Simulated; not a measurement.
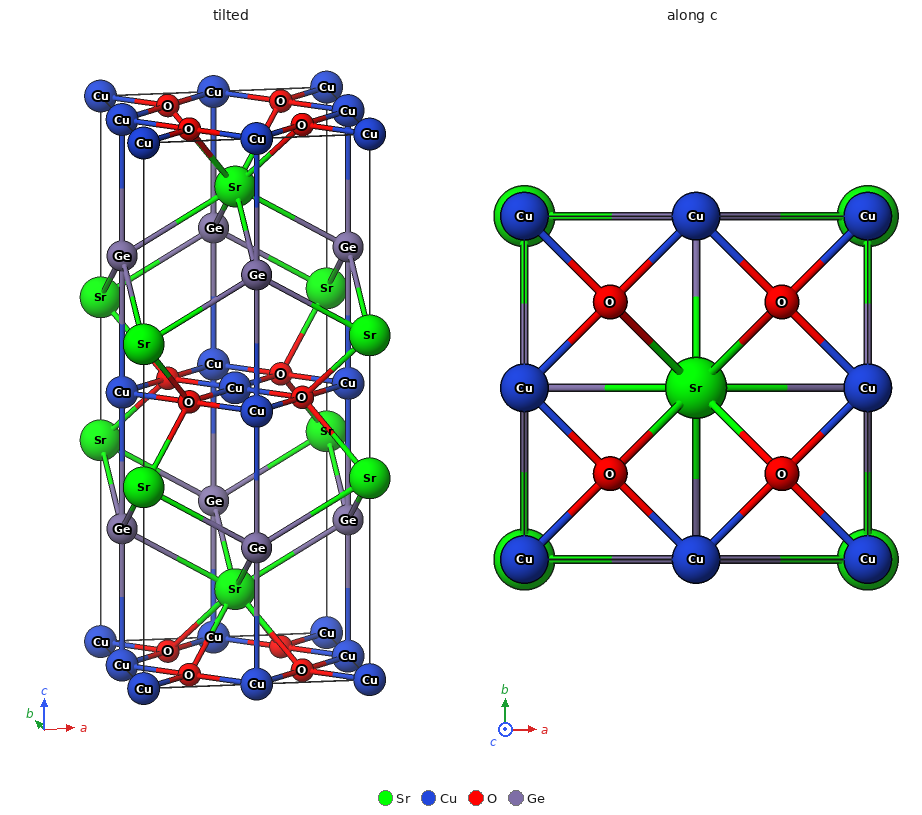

View slightly off an axis and along the c axis, drawn as a ball-and-stick model. Lines trace the edges of the conventional unit cell. Cell: a = 5.20 Å, b = 5.20 Å, c = 12.61 Å, α = 90.00°, β = 90.00°, γ = 90.00°.

Note that this is a generated cell, made by putting these elements into a known structure type (the compound may or may not exist in this form), and that it hasn't been relaxed. An electronic-structure calculation with the program was run on it.

Question: Summary of the structure:

Answer: It has the composition Sr$_{2}$Cu$_{3}$Ge$_{2}$O$_{4}$. Its lattice is body-centred tetragonal, its space group I4/mmm (No. 139). The cell comprises 2 formula units: 4 Sr, 6 Cu, 4 Ge, 8 O. Sr is coordinated by four O and four Ge (about 2.5 Å to O, 3.0 Å to Ge). The O atoms are each bonded to three Cu and two Sr (about 1.8 Å to Cu, 2.5 Å to Sr). Every Ge atom has four Sr and two Cu (about 3.0 Å to Sr, 3.2 Å to Cu) as neighbours. Not all metal-metal contacts are counted. The bonds build a three-dimensional framework.

The numbers come from an electronic-structure code, DFT, PAW plane waves, PBE, spin-orbit, using a kinetic-energy cutoff of 420 eV, k-points about 0.25 Å⁻¹ apart, Fermi-Dirac smearing of 0.1 eV, no moments seeded, so the run stays non-magnetic, spinor wavefunctions.

Question: What does the calculation say: metal or gapped?

Answer: A metal: bands cross the Fermi level.

Question: How are the electrons shared out in a Bader analysis?

Answer: Sr +1.34 e; Cu +0.92 to +1.08 e; Ge -0.57 e; O -1.12 e.

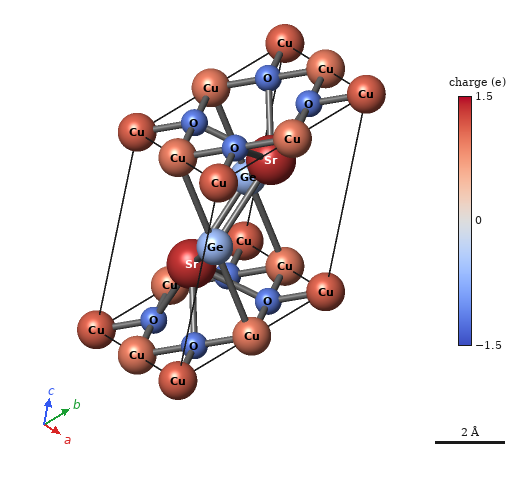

The atoms coloured by those charges. The run's cell of 11 atoms is drawn, so axes and origin can differ from the first picture.

Question: Is the structure relaxed at this level of theory?

Answer: No. The largest force is 0.59 eV/Å, on O. The pressure is 20.5 GPa, so the cell would expand.

Cost: the run behind this (11 atoms in its input) took 2.1 min of wall time on 4 threads (processor not recorded). The program was a development build.
